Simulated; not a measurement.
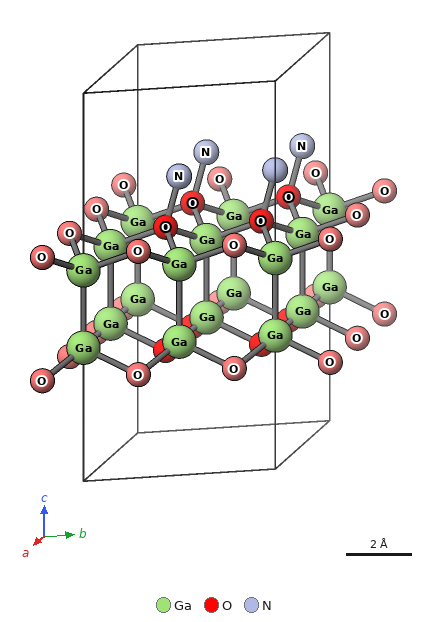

*The structure as given in the input (ball-and-stick view of the 2 × 2 repeat of the cell, with the vacuum cut short, seen slightly off an axis; neighbours outside the cell are drawn fainter). An atom can appear more than once, as a periodic image.*

**Run report: Ga$_{2}$NO$_{2}$, single-point calculation (part 1 of 2)**

The run: single-point calculation of Ga$_{2}$NO$_{2}$ (slab, 5 atoms in the cell). Method and program: DFT PBE+D3(BJ), scalar-relativistic, plane waves, PAW, PAW set soft_1, spin-polarised.

Figures and captions count atoms from 1; the log counts them from 0 in places.

**Input file**
```yaml
crystal:
  lattice:
    - [3.0831937145, 0.0, 0.0]
    - [-1.5415968572, 2.6701240815, 0.0]
    - [0.0, 0.0, 20.9706664924]
  atoms:
    - { symbol: Ga, position: [0.0, 0.0, 0.3448307278] }
    - { symbol: Ga, position: [0.0, 0.0, 0.2259983633] }
    - { symbol: O, position: [0.3333333333, 0.6666666667, 0.3800864648] }
    - { symbol: O, position: [0.3333333333, 0.6666666667, 0.1907426262] }
    - { symbol: "N", position: [1.2222222222, -0.2222222222, 0.4530455194], spin: 3.0 }
basis:
  ecutwfc: 420
kpoints:
  mp_grid: { grid: [9, 9, 1] }
hamiltonian:
  xc: pbe
  pseudopotentials: { kind: paw, paw: { folder: soft_1 } }
  dispersion: d3bj
scf:
  occupations: { method: gaussian, width: 0.05 }
output:
  forces: true
  eigenvalues: true
  populations: true
magnetization:
  spin_polarized: true
efield:
  axis: 3
  dipole_correction: true
  ramp_width: 0.04
```

Hardware: 1 thread of Arm Neoverse V1, 24 GiB of memory available, shared host.

Command:
```bash
dft run input.yaml --threads 1 --pin off --max-ram 3072MiB --backend cpu --events-out ev --progress --plain --runs-dir out
```

**Log**
```
Engine: dft, aarch64-unknown-linux-gnu
Pseudopotentials: kind: paw
Pseudopotential: Ga, paw, valence charge 13, recommended cutoff 420 eV (normal), [file]
Pseudopotential: O, paw, valence charge 6, recommended cutoff 420 eV (normal), [file]
Pseudopotential: N, paw, valence charge 5, recommended cutoff 420 eV (normal), [file]
Functional definition: PBE
  parameter kappa = 0.804
  parameter beta = 0.06672455060314922
  exchange = pbe_x(kappa = kappa, mu = beta*pi^2/3)
  correlation = pbe_c(beta = beta)
Crystal: 5 atoms, lattice volume = 172.641 Å³
Basis set: ecut = 420 eV, 3371 PW (Γ), exchange–correlation on 48×48×288 points (8 copies of the dense FFT grid, shifted against one another)
Bands: 28, of which v1, the nominal top of the filled ones, is band 22 counted from 1 (21 counted from 0)
Symmetry: 2 space group operations
k-points: 25 of 81 (time reversal used)
Non-local potential: Ga, projectors of the file, l = 0: 2, l = 1: 2, l = 2: 3, l = 3: 1
Non-local potential: O, projectors of the file, l = 0: 2, l = 1: 2, l = 2: 1
Non-local potential: N, projectors of the file, l = 0: 2, l = 1: 2, l = 2: 1
PAW form: soft (Blöchl's): semilocal exchange-correlation on the pseudo side does not see the compensation charge
PAW one-centre angular grid: Ga, 590 points (default); XC on 64 Gauss nodes
PAW one-centre angular grid: O, 110 points (default); XC on 64 Gauss nodes
PAW one-centre angular grid: N, 110 points (default); XC on 64 Gauss nodes
Initial density: superposition of atomic densities (neutral atoms: chi_scale 0, normalization atom)
Starting moments: Σ|m| = 3 μB on 1 of 5 sites
Initial wavefunctions: pseudopotential atomic-orbital guess
Functional: x = pbe(κ = 0.804, μ = 0.2195149727645171), c = pbe(β = 0.06672455060314922)
SCF iter   1: F=—  HF=-9081.858443 eV  |F-HF|=—  |Δ(HF+E_count)|=         —  Δρ=4.46e-2 (↑4.41e-2 ↓4.46e-2)  dr2=1.03e1  dr2_m=6.99e-1  M=1.846 μB ∫|m|=1.956 μB  β_m=0.30  ethr=3.10e-3  p=0.000 e·Å  D=6.88e-7 V/Å  ΔV_dip=-0.00 eV  dr2_dipole=1.04e-2  V_vac-E_F(+/−)=5.92/5.92 eV  ⟨swp⟩=8.0  Hψ=6581  notcnv=0
efield: sawtooth ramp at fractional position 0.8019 (placed from the atoms, in the widest stretch of the axis that holds none; the zero of the levels goes with the place), width 0.0400; the density the first Hamiltonian is built on has a dipole p = 0.000 e·Å; the dipole correction subtracts the counter field D = 6.88e-7 V/Å, which shifts the + side's vacuum level by -0.00 eV against the − side's; the planar-averaged density in the ramp window peaks in size at 3.3e-6 e/Å³
preconditioner: auto → LDOS  [metal: Δε(μ)=0.021 eV  Ē_g=15.717 eV  σ=0.050 eV  W_gap=0.23  n_scr=14 (ndim 8)  ℏωp=18.5 eV  f_vac=0.605  D(μ)=2.26/eV (n_scr^D=10)]
spin=Collinear: LDOS preconditioning applied to the charge; magnetization (m = ρ↑ − ρ↓) channel mixes plain (no charge-response kernel on spin).
SCF iter   2: F=—  HF=-9080.132986 eV  |F-HF|=—  |Δ(HF+E_count)|=    1.73e0  Δρ=2.81e-2 (↑2.62e-2 ↓2.81e-2)  dr2=2.56e0  dr2_m=5.79e-1  M=1.558 μB ∫|m|=1.702 μB  β_m=0.30  ethr=3.10e-3  p=-0.014 e·Å  D=-1.43e-2 V/Å  ΔV_dip=0.30 eV  dr2_dipole=7.98e-2  V_vac-E_F(+/−)=5.85/5.56 eV  ⟨swp⟩=2.3  Hψ=3082  notcnv=0  defer=85  κ⁻¹=1.0e0(r=1)
SCF iter   3: F=—  HF=-9079.993195 eV  |F-HF|=—  |Δ(HF+E_count)|=   1.40e-1  Δρ=2.13e-2 (↑1.82e-2 ↓2.13e-2)  dr2=1.24e0  dr2_m=4.21e-1  M=1.371 μB ∫|m|=1.537 μB  β_m=0.30  ethr=3.10e-3  p=-0.021 e·Å  D=-2.19e-2 V/Å  ΔV_dip=0.46 eV  dr2_dipole=2.39e-1  V_vac-E_F(+/−)=5.89/5.43 eV  ⟨swp⟩=2.2  Hψ=2376  notcnv=0  defer=93  κ⁻¹=1.6e-2(r=2)
SCF iter   4: F=—  HF=-9080.057796 eV  |F-HF|=—  |Δ(HF+E_count)|=   6.46e-2  Δρ=1.17e-2 (↑1.17e-2 ↓1.01e-2)  dr2=3.29e-1  dr2_m=1.64e-1  M=1.501 μB ∫|m|=1.627 μB  β_m=0.30  ethr=2.89e-3  p=-0.081 e·Å  D=-8.53e-2 V/Å  ΔV_dip=1.79 eV  dr2_dipole=9.82e-2  V_vac-E_F(+/−)=6.24/4.45 eV  ⟨swp⟩=2.9  Hψ=1972  notcnv=0  defer=93  κ⁻¹=1.3e-2(r=3)
SCF iter   5: F=—  HF=-9080.104462 eV  |F-HF|=—  |Δ(HF+E_count)|=   4.67e-2  Δρ=9.47e-3 (↑8.93e-3 ↓9.47e-3)  dr2=2.84e-2  dr2_m=1.24e-1  M=1.379 μB ∫|m|=1.509 μB  β_m=0.30  ethr=7.65e-4  p=-0.063 e·Å  D=-6.57e-2 V/Å  ΔV_dip=1.38 eV  dr2_dipole=1.02e-3  V_vac-E_F(+/−)=6.08/4.70 eV  ⟨swp⟩=2.0  Hψ=1953  notcnv=0  defer=91  κ⁻¹=3.7e-4(r=4)
SCF iter   6: F=—  HF=-9080.155054 eV  |F-HF|=—  |Δ(HF+E_count)|=   5.06e-2  Δρ=7.11e-3 (↑6.61e-3 ↓7.11e-3)  dr2=1.06e-2  dr2_m=7.25e-2  M=1.371 μB ∫|m|=1.483 μB  β_m=0.30  ethr=6.59e-5  p=-0.066 e·Å  D=-6.95e-2 V/Å  ΔV_dip=1.46 eV  dr2_dipole=4.08e-4  V_vac-E_F(+/−)=6.14/4.68 eV  ⟨swp⟩=2.0  Hψ=1986  notcnv=0  defer=92  κ⁻¹=2.0e-4(r=5)
SCF iter   7: F=—  HF=-9080.182413 eV  |F-HF|=—  |Δ(HF+E_count)|=   2.74e-2  Δρ=5.35e-3 (↑5.04e-3 ↓5.35e-3)  dr2=3.38e-3  dr2_m=4.24e-2  M=1.370 μB ∫|m|=1.465 μB  β_m=0.30  ethr=2.47e-5  p=-0.069 e·Å  D=-7.19e-2 V/Å  ΔV_dip=1.51 eV  dr2_dipole=4.26e-5  V_vac-E_F(+/−)=6.19/4.68 eV  ⟨swp⟩=2.0  Hψ=1956  notcnv=0  defer=92  κ⁻¹=6.2e-5(r=6)
SCF iter   8: F=—  HF=-9080.197351 eV  |F-HF|=—  |Δ(HF+E_count)|=   1.49e-2  Δρ=4.06e-3 (↑3.99e-3 ↓4.06e-3)  dr2=6.78e-4  dr2_m=2.55e-2  M=1.370 μB ∫|m|=1.452 μB  β_m=0.30  ethr=7.87e-6  p=-0.070 e·Å  D=-7.30e-2 V/Å  ΔV_dip=1.53 eV  dr2_dipole=6.74e-5  V_vac-E_F(+/−)=6.24/4.71 eV  ⟨swp⟩=2.0  Hψ=2026  notcnv=0  defer=92  κ⁻¹=1.1e-5(r=7)
SCF iter   9: F=—  HF=-9080.206448 eV  |F-HF|=—  |Δ(HF+E_count)|=   9.10e-3  Δρ=3.20e-3 (↑3.12e-3 ↓3.20e-3)  dr2=5.44e-4  dr2_m=1.58e-2  M=1.370 μB ∫|m|=1.442 μB  β_m=1.20  ethr=1.58e-6  p=-0.070 e·Å  D=-7.33e-2 V/Å  ΔV_dip=1.54 eV  dr2_dipole=9.67e-5  V_vac-E_F(+/−)=6.27/4.73 eV  ⟨swp⟩=2.1  Hψ=2485  notcnv=0  defer=92
Mixer restart at iter 9: flushing history
spin-set hold released at iteration 9 (site moments contracting): the magnetisation degrees of freedom join the quasi-Newton model from the next iteration; the mixer history was flushed
SCF iter  10: F=—  HF=-9080.218086 eV  |F-HF|=—  |Δ(HF+E_count)|=   1.16e-2  Δρ=1.04e-3 (↑6.29e-4 ↓1.04e-3)  dr2=1.01e-2  dr2_m=7.69e-4  M=1.363 μB ∫|m|=1.409 μB  β_m=0.34  ethr=1.26e-6  p=-0.070 e·Å  D=-7.35e-2 V/Å  ΔV_dip=1.54 eV  dr2_dipole=2.59e-3  V_vac-E_F(+/−)=6.33/4.79 eV  ⟨swp⟩=3.0  Hψ=3029  notcnv=0  defer=92
density mixer auto → msr1: a metal under ldos (density of states about μ 0.63 of a free-electron gas's, 14 screened modes)
SCF iter  11: F=—  HF=-9080.219563 eV  |F-HF|=—  |Δ(HF+E_count)|=   1.48e-3  Δρ=9.72e-4 (↑6.07e-4 ↓9.72e-4)  dr2=6.67e-3  dr2_m=7.84e-4  M=1.365 μB ∫|m|=1.411 μB  β_m=0.67  ethr=1.26e-6  p=-0.071 e·Å  D=-7.42e-2 V/Å  ΔV_dip=1.56 eV  dr2_dipole=1.72e-3  V_vac-E_F(+/−)=6.34/4.78 eV  ⟨swp⟩=2.0  Hψ=1725  notcnv=0  defer=92
SCF iter  12: F=—  HF=-9080.220963 eV  |F-HF|=—  |Δ(HF+E_count)|=   1.40e-3  Δρ=2.62e-4 (↑2.18e-4 ↓2.62e-4)  dr2=5.24e-4  dr2_m=6.47e-5  M=1.368 μB ∫|m|=1.406 μB  β_m=0.83  ethr=1.26e-6  p=-0.073 e·Å  D=-7.70e-2 V/Å  ΔV_dip=1.61 eV  dr2_dipole=1.29e-4  V_vac-E_F(+/−)=6.38/4.76 eV  ⟨swp⟩=2.3  Hψ=2581  notcnv=0  defer=92
SCF iter  13: F=—  HF=-9080.221168 eV  |F-HF|=—  |Δ(HF+E_count)|=   2.05e-4  Δρ=1.49e-4 (↑9.85e-5 ↓1.49e-4)  dr2=8.14e-5  dr2_m=1.19e-5  M=1.369 μB ∫|m|=1.405 μB  β_m=0.77  ethr=1.22e-6  p=-0.074 e·Å  D=-7.79e-2 V/Å  ΔV_dip=1.63 eV  dr2_dipole=9.19e-6  V_vac-E_F(+/−)=6.38/4.75 eV  ⟨swp⟩=2.0  Hψ=1932  notcnv=0  defer=93
SCF iter  14: F=—  HF=-9080.221225 eV  |F-HF|=—  |Δ(HF+E_count)|=   5.66e-5  Δρ=8.42e-5 (↑3.87e-5 ↓8.42e-5)  dr2=2.22e-5  dr2_m=4.02e-6  M=1.369 μB ∫|m|=1.405 μB  β_m=0.88  ethr=1.89e-7  p=-0.074 e·Å  D=-7.77e-2 V/Å  ΔV_dip=1.63 eV  dr2_dipole=4.73e-6  V_vac-E_F(+/−)=6.38/4.75 eV  ⟨swp⟩=2.5  Hψ=2455  notcnv=0  defer=93
SCF iter  15: F=—  HF=-9080.221229 eV  |F-HF|=—  |Δ(HF+E_count)|=   4.11e-6  Δρ=5.22e-5 (↑2.08e-5 ↓5.22e-5)  dr2=5.39e-6  dr2_m=1.47e-6  M=1.369 μB ∫|m|=1.405 μB  β_m=0.94  ethr=5.17e-8  p=-0.074 e·Å  D=-7.76e-2 V/Å  ΔV_dip=1.63 eV  dr2_dipole=4.99e-7  V_vac-E_F(+/−)=6.38/4.75 eV  ⟨swp⟩=2.3  Hψ=2002  notcnv=0  defer=93
SCF iter  16: F=—  HF=-9080.221232 eV  |F-HF|=—  |Δ(HF+E_count)|=   3.08e-6  Δρ=2.71e-5 (↑1.80e-5 ↓2.71e-5)  dr2=2.19e-6  dr2_m=3.35e-7  M=1.368 μB ∫|m|=1.404 μB  β_m=0.91  ethr=1.25e-8  p=-0.074 e·Å  D=-7.75e-2 V/Å  ΔV_dip=1.63 eV  dr2_dipole=1.70e-7  V_vac-E_F(+/−)=6.38/4.76 eV  ⟨swp⟩=2.3  Hψ=2417  notcnv=0  defer=93
SCF iter  17: F=—  HF=-9080.221233 eV  |F-HF|=—  |Δ(HF+E_count)|=   7.45e-7  Δρ=2.04e-5 (↑6.84e-6 ↓2.04e-5)  dr2=1.88e-6  dr2_m=1.84e-7  M=1.368 μB ∫|m|=1.404 μB  β_m=0.93  ethr=5.09e-9  p=-0.074 e·Å  D=-7.76e-2 V/Å  ΔV_dip=1.63 eV  dr2_dipole=3.98e-7  V_vac-E_F(+/−)=6.38/4.76 eV  ⟨swp⟩=2.0  Hψ=2340  notcnv=0  defer=93
SCF iter  18: F=—  HF=-9080.221233 eV  |F-HF|=—  |Δ(HF+E_count)|=   1.54e-7  Δρ=7.53e-6 (↑5.84e-6 ↓7.53e-6)  dr2=2.57e-7  dr2_m=2.76e-8  M=1.368 μB ∫|m|=1.404 μB  β_m=0.86  ethr=4.36e-9  p=-0.074 e·Å  D=-7.76e-2 V/Å  ΔV_dip=1.63 eV  dr2_dipole=5.06e-8  V_vac-E_F(+/−)=6.38/4.76 eV  ⟨swp⟩=2.0  Hψ=2272  notcnv=0  defer=93
SCF iter  19: F=—  HF=-9080.221233 eV  |F-HF|=—  |Δ(HF+E_count)|=   2.43e-8  Δρ=4.63e-6 (↑4.63e-6 ↓3.78e-6)  dr2=9.22e-8  dr2_m=4.85e-9  M=1.368 μB ∫|m|=1.404 μB  β_m=0.69  ethr=2.33e-10  p=-0.074 e·Å  D=-7.76e-2 V/Å  ΔV_dip=1.63 eV  dr2_dipole=6.03e-10  V_vac-E_F(+/−)=6.38/4.75 eV  ⟨swp⟩=13.5  Hψ=7699  notcnv=0
SCF iter  20: F=-9080.221233 eV  HF=-9080.221233 eV  |F-HF|=1.76e-8  |Δ(HF+E_count)|=   1.77e-8  Δρ=7.40e-7 (↑6.00e-7 ↓7.40e-7)  dr2=6.21e-10  dr2_m=5.12e-10  M=1.368 μB ∫|m|=1.404 μB  ethr=2.14e-10  p=-0.074 e·Å  D=-7.76e-2 V/Å  ΔV_dip=1.63 eV  dr2_dipole=1.99e-11  V_vac-E_F(+/−)=6.38/4.75 eV  ⟨swp⟩=5.0  Hψ=5086  notcnv=0
SCF 1 converged in 20 iterations: F = -9080.221233 eV  dr2 = 6.21e-10
  greatest PAW one-centre occupation: 0.996 electrons in one spin orbital (limit 2), on the Ga atom at site 0 (counted from 0), in its partial waves of l = 2
```

Run time: the PBE+D3(BJ) single point behind this (5 atoms in its input) took 44 s (wall time) on one thread of Arm Neoverse V1. The machine was shared, and the program was a development build.
